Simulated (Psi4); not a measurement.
Property calculation of C₃HCl

C₃HCl, multiplicity 3, computed with HF/aug-cc-pCVDZ, UHF (Psi4 1.11).

The geometry comes from this level: GFN2-xTB.

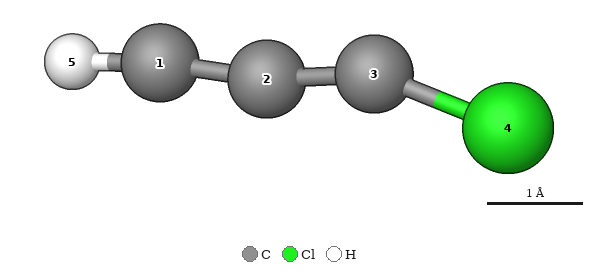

The structure as given in the input (ball-and-stick view, seen at a tilt; atoms are numbered from 1 in the order of the input).

## The input (input.json)
```
{
  "schema_name": "qcschema_input",
  "schema_version": 1,
  "molecule": {
    "schema_name": "qcschema_molecule",
    "schema_version": 2,
    "symbols": ["C", "C", "C", "Cl", "H"],
    "geometry": [2.2507583, 1.1329475, 0.53702237, 0.18831121, 0.08331802, 0.04903839, -1.79858463, -1.28469251, -0.13339577, -4.56459566, -2.10207465, -1.18791964, 3.92409189, 2.17052053, 0.73525464],
    "molecular_charge": 0,
    "molecular_multiplicity": 3,
    "fix_symmetry": "c1",
    "fix_com": true,
    "fix_orientation": true
  },
  "driver": "energy",
  "model": {
    "method": "scf",
    "basis": "aug-cc-pCVDZ"
  },
  "keywords": {
    "reference": "uhf",
    "scf_type": "pk",
    "d_convergence": 1e-05,
    "maxiter": 60,
    "scf_properties": ["MBIS_CHARGES", "LOWDIN_CHARGES"]
  }
}
```

Run on 1 thread of Intel Xeon (Granite Rapids), 192 GiB of memory available, shared host.

Command:
```bash
psi4 --qcschema input.json -n 1 --memory 1600MB
```

## The program's output
```
Psi4 1.11 release

   => Loading Basis Set <=

    Name: AUG-CC-PCVDZ
    Role: ORBITAL
    Keyword: BASIS

         ---------------------------------------------------------
                                   SCF
                              UHF Reference
                        1 Threads,   1525 MiB Core
         ---------------------------------------------------------

  ==> Geometry <==

    Molecular point group: c1
    Full point group: C1

    Geometry (in Bohr), charge = 0, multiplicity = 3:

       Center              X                  Y                   Z               Mass
    ------------   -----------------  -----------------  -----------------  -----------------
         C            2.250758300000     1.132947500000     0.537022370000    12.000000000000
         C            0.188311210000     0.083318020000     0.049038390000    12.000000000000
         C           -1.798584630000    -1.284692510000    -0.133395770000    12.000000000000
         CL          -4.564595660000    -2.102074650000    -1.187919640000    34.968852682000
         H            3.924091890000     2.170520530000     0.735254640000     1.007825032230

  Running in c1 symmetry.

  Rotational constants: A =     16.31791  B =      0.05530  C =      0.05511 [cm^-1]
  Rotational constants: A = 489198.64432  B =   1657.83356  C =   1652.24380 [MHz]
  Nuclear repulsion =  110.089023588454282

  Charge       = 0
  Multiplicity = 3
  Electrons    = 36
  Nalpha       = 19
  Nbeta        = 17

  ==> Algorithm <==

  SCF Algorithm Type is PK.
  DIIS enabled.
  MOM disabled.
  Fractional occupation disabled.
  Guess Type is SAD.
  Energy threshold   = 1.00e-06
  Density threshold  = 1.00e-05
  Integral threshold = 1.00e-12

  ==> Primary Basis <==

  Basis Set: AUG-CC-PCVDZ
    Blend: AUG-CC-PCVDZ
    Number of shells: 52
    Number of basis functions: 126
    Number of Cartesian functions: 135
    Spherical Harmonics?: true
    Max angular momentum: 2

  ==> Integral Setup <==

  Using in-core PK algorithm.
   Calculation information:
      Number of atoms:                   5
      Number of AO shells:              52
      Number of primitives:            144
      Number of atomic orbitals:       135
      Number of basis functions:       126

      Integral cutoff                 1.00e-12
      Number of threads:                 1

  Performing in-core PK
  Using 64024002 doubles for integral storage.
  We computed 855842 shell quartets total.
  Whereas there are 950131 unique shell quartets.

  ==> DiskJK: Disk-Based J/K Matrices <==

    J tasked:                  Yes
    K tasked:                  Yes
    wK tasked:                  No
    Memory [MiB]:             1144
    Schwarz Cutoff:          1E-12

  Minimum eigenvalue in the overlap matrix is 3.4903499356E-05.
  Reciprocal condition number of the overlap matrix is 4.8141697421E-06.
    Using symmetric orthogonalization.

  ==> Pre-Iterations <==

  SCF Guess: Superposition of Atomic Densities via on-the-fly atomic UHF (no occupation information).

   -------------------------
    Irrep   Nso     Nmo
   -------------------------
     A        126     126
   -------------------------
    Total     126     126
   -------------------------

  ==> Iterations <==

                        Total Energy        Delta E     RMS |[F,P]|

   @UHF iter SAD:  -572.77721894757929   -5.72777e+02   0.00000e+00
   @UHF iter   1:  -573.36723087123562   -5.90012e-01   3.58990e-03 ADIIS/DIIS
   @UHF iter   2:  -573.46739030256140   -1.00159e-01   2.56825e-03 ADIIS/DIIS
   @UHF iter   3:  -573.53166553980554   -6.42752e-02   7.29211e-04 ADIIS/DIIS
   @UHF iter   4:  -573.54509523320394   -1.34297e-02   4.91553e-04 ADIIS/DIIS
   @UHF iter   5:  -573.55253246643906   -7.43723e-03   2.86901e-04 ADIIS/DIIS
   @UHF iter   6:  -573.55601777291429   -3.48531e-03   1.11794e-04 ADIIS/DIIS
   @UHF iter   7:  -573.55648718968473   -4.69417e-04   3.76254e-05 DIIS
   @UHF iter   8:  -573.55653738879994   -5.01991e-05   1.84764e-05 DIIS
   @UHF iter   9:  -573.55655121596396   -1.38272e-05   8.52879e-06 DIIS
   @UHF iter  10:  -573.55655526636849   -4.05040e-06   3.06187e-06 DIIS
   @UHF iter  11:  -573.55655573778415   -4.71416e-07   1.19849e-06 DIIS
  Energy and wave function converged.

  ==> Post-Iterations <==

   @Spin Contamination Metric:   3.680209077E-01
   @S^2 Expected:                2.000000000E+00
   @S^2 Observed:                2.368020908E+00
   @S   Expected:                1.000000000E+00
   @S   Observed:                1.000000000E+00

    Orbital Energies [Eh]
    ---------------------

    Alpha Occupied:

       1A   -104.887434     2A    -11.323646     3A    -11.279271
       4A    -11.255241     5A    -10.611760     6A     -8.078577
       7A     -8.077582     8A     -8.076299     9A     -1.216764
      10A     -1.081578    11A     -0.969441    12A     -0.743762
      13A     -0.686823    14A     -0.591318    15A     -0.589534
      16A     -0.480958    17A     -0.477426    18A     -0.369620
      19A     -0.354599

    Alpha Virtual:

      20A      0.034367    21A      0.062775    22A      0.093217
      23A      0.096057    24A      0.103896    25A      0.112533
      26A      0.133699    27A      0.146701    28A      0.160730
      29A      0.174214    30A      0.175726    31A      0.176290
      32A      0.179624    33A      0.187154    34A      0.213330
      35A      0.259323    36A      0.263393    37A      0.272984
      38A      0.286645    39A      0.330176    40A      0.348308
      41A      0.387172    42A      0.392599    43A      0.429308
      44A      0.430926    45A      0.451588    46A      0.454458
      47A      0.508344    48A      0.534970    49A      0.549003
      50A      0.554268    51A      0.569029    52A      0.605480
      53A      0.612082    54A      0.641411    55A      0.711579
      56A      0.718476    57A      0.751912    58A      0.758338
      59A      0.763522    60A      0.775672    61A      0.805025
      62A      0.815961    63A      0.839095    64A      0.851244
      65A      0.871347    66A      0.885556    67A      0.900301
      68A      0.992796    69A      1.050170    70A      1.057743
      71A      1.154962    72A      1.160406    73A      1.243376
      74A      1.275893    75A      1.294493    76A      1.347763
      77A      1.365181    78A      1.376052    79A      1.384842
      80A      1.409732    81A      1.447554    82A      1.511862
      83A      1.525480    84A      1.530310    85A      1.582859
      86A      1.659942    87A      1.660626    88A      1.695953
      89A      1.702613    90A      1.750138    91A      1.797863
      92A      1.823646    93A      1.866038    94A      1.912631
      95A      1.992468    96A      2.006213    97A      2.209934
      98A      2.211307    99A      2.358559   100A      2.506060
     101A      2.696771   102A      2.786026   103A      2.953186
     104A      3.385504   105A      3.840382   106A     12.452668
     107A     12.453977   108A     12.833881   109A     15.993134
     110A     15.993157   111A     16.006607   112A     16.007117
     113A     16.031116   114A     19.977471   115A     20.211283
     116A     20.501584   117A     20.807104   118A     22.533451
     119A     22.646985   120A     22.844238   121A     22.850372
     122A     22.984228   123A     22.994632   124A     23.295410
     125A     24.623707   126A     24.874059

    Beta Occupied:

       1A   -104.886528     2A    -11.282765     3A    -11.280664
       4A    -11.244519     5A    -10.610855     6A     -8.080858
       7A     -8.073668     8A     -8.073610     9A     -1.183137
      10A     -1.069495    11A     -0.863524    12A     -0.714008
      13A     -0.661078    14A     -0.526604    15A     -0.526219
      16A     -0.439672    17A     -0.437801

    Beta Virtual:

      18A      0.035236    19A      0.061065    20A      0.073692
      21A      0.074517    22A      0.093668    23A      0.100081
      24A      0.111034    25A      0.122107    26A      0.142549
      27A      0.151557    28A      0.166506    29A      0.183348
      30A      0.183667    31A      0.190283    32A      0.197167
      33A      0.202460    34A      0.240388    35A      0.274686
      36A      0.280367    37A      0.298087    38A      0.303205
      39A      0.345240    40A      0.364368    41A      0.399123
      42A      0.402903    43A      0.444397    44A      0.445780
      45A      0.472788    46A      0.475098    47A      0.520443
      48A      0.554527    49A      0.573183    50A      0.575368
      51A      0.590667    52A      0.615723    53A      0.635536
      54A      0.658684    55A      0.731894    56A      0.733819
      57A      0.764268    58A      0.770745    59A      0.780714
      60A      0.797524    61A      0.809293    62A      0.823111
      63A      0.862051    64A      0.870548    65A      0.909237
      66A      0.938791    67A      0.942584    68A      0.999240
      69A      1.065478    70A      1.070378    71A      1.176201
      72A      1.178221    73A      1.249672    74A      1.287755
      75A      1.306265    76A      1.358824    77A      1.375631
      78A      1.384271    79A      1.397091    80A      1.417477
      81A      1.459014    82A      1.522078    83A      1.547186
      84A      1.550179    85A      1.601238    86A      1.690906
      87A      1.704777    88A      1.761500    89A      1.771432
      90A      1.771792    91A      1.830150    92A      1.841608
      93A      1.898102    94A      1.933448    95A      2.005505
      96A      2.018217    97A      2.231129    98A      2.232748
      99A      2.363939   100A      2.519936   101A      2.722969
     102A      2.806240   103A      2.971752   104A      3.389613
     105A      3.850472   106A     12.457229   107A     12.458309
     108A     12.831110   109A     15.994433   110A     15.994450
     111A     16.006813   112A     16.007223   113A     16.030810
     114A     19.985103   115A     20.238184   116A     20.503114
     117A     20.810369   118A     22.548205   119A     22.660891
     120A     22.872501   121A     22.877675   122A     22.983266
     123A     22.991594   124A     23.303107   125A     24.623182
     126A     24.881696

    Final Occupation by Irrep:
              A
    DOCC [    17 ]
    SOCC [     2 ]
    NA   [    19 ]
    NB   [    17 ]

  @UHF Final Energy:  -573.55655573778415

   => Energetics <=

    Nuclear Repulsion Energy =            110.0890235884542818
    One-Electron Energy =               -1006.1846057261709575
    Two-Electron Energy =                 322.5390263999325384
    Total Energy =                       -573.5565557377840378

  UHF NO Occupations:
  HONO-2 :   17  A 1.9060591
  HONO-1 :   18  A 1.0000000
  HONO-0 :   19  A 1.0000000
  LUNO+0 :   20  A 0.0939409
  LUNO+1 :   21  A 0.0785430
  LUNO+2 :   22  A 0.0080768
  LUNO+3 :   23  A 0.0055414

Computation Completed

Properties will be evaluated at   0.000000,   0.000000,   0.000000 [a0]

Properties computed using the SCF density matrix

 Multipole Moments:

 ------------------------------------------------------------------------------------
     Multipole            Electronic (a.u.)      Nuclear  (a.u.)        Total (a.u.)
 ------------------------------------------------------------------------------------

 L = 1.  Multiply by 2.5417464519 to convert [e a0] to [Debye]
 Dipole X            :         70.1373714          -69.8311250            0.3062464
 Dipole Y            :         34.2048593          -33.9753105            0.2295488
 Dipole Z            :         16.7494908          -16.7433893            0.0061015
 Magnitude           :                                                    0.3827751

 ------------------------------------------------------------------------------------
  Lowdin Charges: (a.u.)
   Center  Symbol    Alpha    Beta     Spin     Total
       1     C     3.33247  2.43199  0.90047  0.23554
       2     C     3.05881  3.18715 -0.12834 -0.24596
       3     C     3.73027  2.75388  0.97639 -0.48415
       4    CL     8.29054  8.11144  0.17910  0.59803
       5     H     0.58792  0.51554  0.07238 -0.10346

  Total alpha = 19.00000, Total beta = 17.00000, Total charge =  0.00000
  ==> Computing MBIS Charges <==

  Electron Count from Grid (Expected Number): 36.00000 (36.00000)
  Difference:  0.00000

  MBIS Charges: (a.u.)
   Center  Symbol  Z      Pop.       Charge
      1       C    6    6.209316   -0.209316
      2       C    6    6.088707   -0.088707
      3       C    6    5.902820    0.097180
      4      CL   17   17.035468   -0.035468
      5       H    1    0.763690    0.236310

  MBIS Dipoles: [e a0]
   Center  Symbol  Z        X           Y           Z
      1       C    6    0.035039    0.008042    0.016918
      2       C    6   -0.011722    0.017374   -0.020438
      3       C    6   -0.095345   -0.021805   -0.040718
      4      CL   17   -0.109397   -0.029720   -0.043416
      5       H    1    0.061084    0.037567    0.007595

  MBIS Quadrupoles: [e a0^2]
   Center  Symbol  Z      XX        XY        XZ        YY        YZ        ZZ
      1       C    6   -4.8838   -0.1401   -0.0354   -4.7155   -0.0368   -4.6459
      2       C    6   -4.6793   -0.2182   -0.0263   -4.4956   -0.0405   -4.3563
      3       C    6   -4.3146   -0.1286   -0.0866   -4.0707   -0.0340   -4.0380
      4      CL   17   -9.0048    0.1809    0.1735   -9.4423    0.0536   -9.4517
      5       H    1   -0.3826    0.0114    0.0038   -0.3958    0.0014   -0.4021

  MBIS Octupoles: [e a0^3]
   Center  Symbol  Z      XXX       XXY       XXZ       XYY       XYZ       XZZ       YYY       YYZ       YZZ       ZZZ
      1       C    6    0.1585    0.0681    0.0426    0.0524    0.0140    0.0169    0.0136    0.0113   -0.0038    0.0176
      2       C    6   -0.1368    0.0967   -0.0681   -0.0234    0.0058   -0.0801    0.0863   -0.0436    0.0134   -0.1859
      3       C    6   -0.0045    0.0604    0.1272   -0.1707    0.0533   -0.0560   -0.0395   -0.0689    0.0201   -0.2216
      4      CL   17   -1.6157   -0.5183   -0.6798   -0.0801   -0.2119   -0.1865    0.0491   -0.0369   -0.0498   -0.0246
      5       H    1    0.0675    0.0127    0.0035    0.0216    0.0006    0.0226    0.0395    0.0038    0.0136    0.0095

  MBIS Radial Moments:
   Center  Symbol  Z      [a0^2]      [a0^3]      [a0^4]
      1       C    6   14.245331   35.121939   104.468896
      2       C    6   13.531242   32.846179   95.861602
      3       C    6   12.423261   29.393867   83.459154
      4      CL   17   27.898805   66.016235   188.902269
      5       H    1    1.180450    2.075541    4.382844

  MBIS Valence Widths: [a0]
   Center  Symbol  Z     Width
      1       C    6    0.514601
      2       C    6    0.508180
      3       C    6    0.497721
      4      CL   17    0.523516
      5       H    1    0.363400

  MBIS Valence Charges: (a.u.)
   Center  Symbol  Z     Charge
      1       C    6   -4.554839
      2       C    6   -4.438965
      3       C    6   -4.253044
      4      CL   17   -8.427417
      5       H    1   -0.763690

	total time  =         10 seconds =       0.17 minutes

    Psi4 run time: 0:00:10.14
```

## File result.json
```
{
 "driver": "energy",
 "model": {
  "method": "scf",
  "basis": "aug-cc-pCVDZ"
 },
 "success": true,
 "return_result": -573.5565557377842,
 "properties": {
  "calcinfo_nbasis": 126,
  "calcinfo_nmo": 126,
  "calcinfo_nalpha": 19,
  "calcinfo_nbeta": 17,
  "calcinfo_natom": 5,
  "nuclear_repulsion_energy": 110.08902358845428,
  "return_energy": -573.5565557377842,
  "scf_one_electron_energy": -1006.184605726171,
  "scf_two_electron_energy": 322.53902639993254,
  "scf_dipole_moment": [0.3062463814602836, 0.229548834376736, 0.006101535412444292],
  "scf_total_energy": -573.5565557377842,
  "scf_iterations": 11
 }
}
```

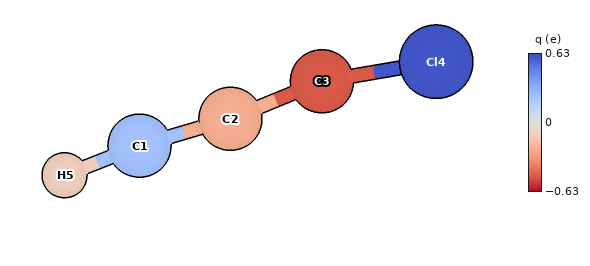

Löwdin charges, as the colour of each atom (ball-and-stick view, seen at an oblique angle; atoms are numbered from 1 in the order of the input). By element: C −0.48 to +0.24, Cl +0.60 and H −0.10 e.

## Results in brief

| quantity | value |
| --- | --- |
| outcome | converged |
| total energy | −573.556556 hartree |
| basis functions | 126 |
| ⟨S²⟩ | 2.368 |
| dipole moment | 0.97 D |
| wall time | 11 s |
| peak memory | 0.75 GiB |

## Remarks

Settings noted for this run: d_convergence set to 1e-05. Also noted for this run: spin contaminated. ⟨S²⟩ is 2.37 against 2.00 for a pure state: the solution is spin-contaminated.
